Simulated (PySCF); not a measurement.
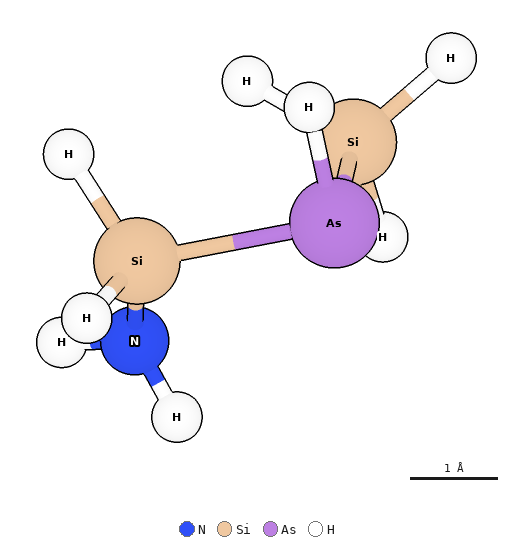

**Figure 1.** The input geometry (ball-and-stick view, seen at an oblique angle). Bond lengths as drawn: As–H 1.53 Å, As–Si 2.37 Å, H–N 1.01 Å, H–Si 1.49 to 1.50 Å and N–Si 1.74 Å.

**Run report: Si2AsNH8, NMR shielding calculation**

Si2AsNH8, SMILES N[SiH2][AsH][SiH3], computed with GIAO PBE0/pcSseg-1 NMR shielding, non-relativistic, IEF-PCM water (PySCF 2.14.0).

The geometry comes from this level: PBE0-D3(BJ)/def2-SVP. Figures and captions count atoms from 1; the log counts them from 0 in places.

## The input
```
{"job": {"xc": "PBE0", "basis": "pcSseg-1", "solvent": "water", "kind": "nmr", "pop": true}, "charge": 0, "multiplicity": 1}
N     -1.526621     0.780188    -0.724940
Si    -1.271898    -0.729426     0.091527
As     0.923294    -1.390788    -0.502249
Si     1.767653     0.689220     0.256884
H     -1.459707     0.833167    -1.735525
H     -2.228781     1.423348    -0.376000
H     -1.421345    -0.449965     1.551823
H     -2.215023    -1.843873    -0.260245
H      1.161455    -2.094821     0.829731
H      1.022480     1.244179     1.428024
H      3.199840     0.502684     0.647171
H      1.709104     1.658171    -0.876248
```

The first line tells a small driver script what to run in PySCF; the rest is the geometry in Å.

Command:
```bash
OMP_NUM_THREADS=1 python <driver script> task.json out
```

## Output
```
coarse grid: 45056 points
cycle   1  E = -2873.5725052327  dE = -8.782e-01  |g| = 7.507e-01  |ddm| = 3.158e+00
cycle   2  E = -2873.5513708059  dE =  2.113e-02  |g| = 6.591e-01  |ddm| = 7.557e-01
cycle   3  E = -2873.6092274505  dE = -5.786e-02  |g| = 1.715e-01  |ddm| = 5.685e-01
cycle   4  E = -2873.6152843728  dE = -6.057e-03  |g| = 3.054e-02  |ddm| = 1.459e-01
cycle   5  E = -2873.6153820131  dE = -9.764e-05  |g| = 5.287e-03  |ddm| = 2.051e-02
cycle   6  E = -2873.6153863877  dE = -4.375e-06  |g| = 1.220e-03  |ddm| = 8.542e-03
final grid: 90896 points
cycle   7  E = -2873.6153515949  dE = -4.588e-08  |g| = 1.523e-03  |ddm| = 3.960e-03
cycle   8  E = -2873.6153515252  dE =  6.975e-08  |g| = 1.935e-03  |ddm| = 3.931e-03
cycle   9  E = -2873.6153519903  dE = -4.651e-07  |g| = 9.967e-05  |ddm| = 1.830e-03
cycle  10  E = -2873.6153519936  dE = -3.339e-09  |g| = 1.376e-05  |ddm| = 1.797e-04
cycle  11  E = -2873.6153519937  dE = -3.320e-11  |g| = 2.948e-06  |ddm| = 1.338e-05
```

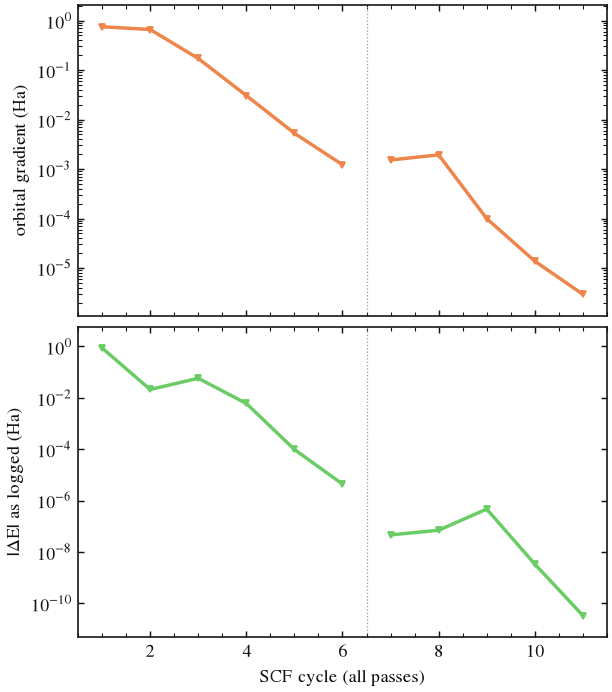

**Figure 2.** Convergence of the self-consistent field: orbital gradient and size of the energy change against the SCF cycle. The dotted line marks the change from a coarse to the final integration grid. The first 6 cycles use a coarse grid, the final grid takes over at cycle 7, and the field converges after 11 cycles in all.

```
converged SCF energy = -2873.6153519937

GIAO shielding tensors (ppm)
atom      isotropic    diamagn.    paramagn.     s11        s22        s33       span
  0 N      258.819     318.657     -59.838    224.375    262.490    289.593     65.218
  1 Si     371.521     878.387    -506.866    327.869    360.593    426.102     98.233
  2 As    2031.954    2881.453    -849.499   1816.714   2014.516   2264.633    447.918
  3 Si     419.633     879.004    -459.371    381.546    419.857    457.496     75.950
  4 H       30.915      30.865       0.050     23.460     27.863     41.422     17.962
  5 H       30.509      29.662       0.847     22.863     25.219     43.446     20.584
  6 H       26.088      29.118      -3.030     22.624     24.559     31.081      8.457
  7 H       25.697      27.824      -2.127     21.129     23.926     32.038     10.909
  8 H       29.831      30.011      -0.180     22.739     23.459     43.295     20.556
  9 H       27.063      28.854      -1.792     23.288     25.466     32.434      9.146
 10 H       27.038      28.084      -1.046     23.051     24.454     33.609     10.557
 11 H       27.229      28.821      -1.593     23.724     24.969     32.994      9.270
```

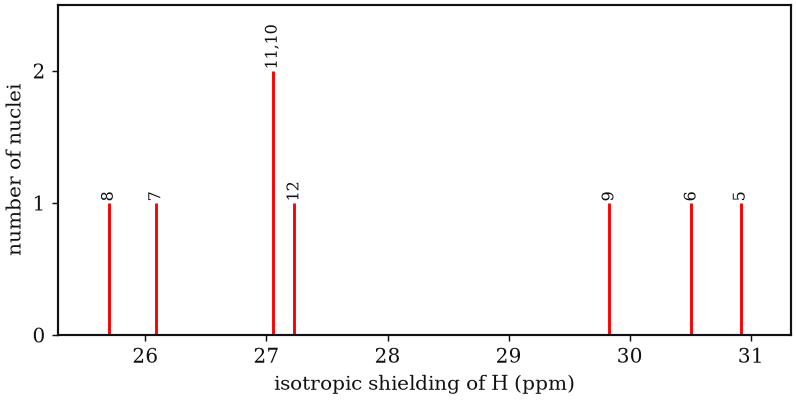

**Figure 3.** Isotropic shieldings of the hydrogen nuclei in this fixed geometry, labelled by atom number; shielding grows to the right, so chemical shift grows to the left. The least shielded is H8 (25.7 ppm), the most shielded H5 (30.9 ppm).

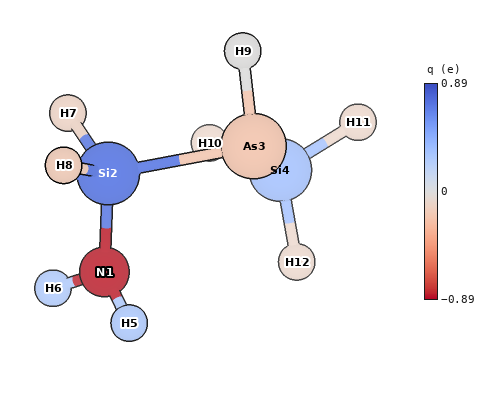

**Figure 4.** IAO charges, as the colour of each atom (ball-and-stick view, seen at an oblique angle; atoms are numbered from 1 in the order of the input). By element: N −0.85, Si +0.38 to +0.70, As −0.20 and H −0.15 to +0.28 e.

## Summary

| quantity | value |
| --- | --- |
| outcome | converged |
| total energy | −2873.615352 hartree |
| HOMO | −7.05 eV |
| LUMO | 0.08 eV |
| dipole moment | 2.21 D |
| isotropic shielding, N | 258.8 ppm |
| isotropic shielding, Si | 371.5 to 419.6 ppm |
| isotropic shielding, As | 2032.0 ppm |
| isotropic shielding, H | 25.7 to 30.9 ppm |
| hardware | 1 CPU thread, shared host |
| wall time | 26 s |
| peak memory | 0.77 GiB |

Spin–orbit coupling is left out, which matters for the heavy atoms.

Hardware: one thread of AMD EPYC. The machine was shared with other jobs.
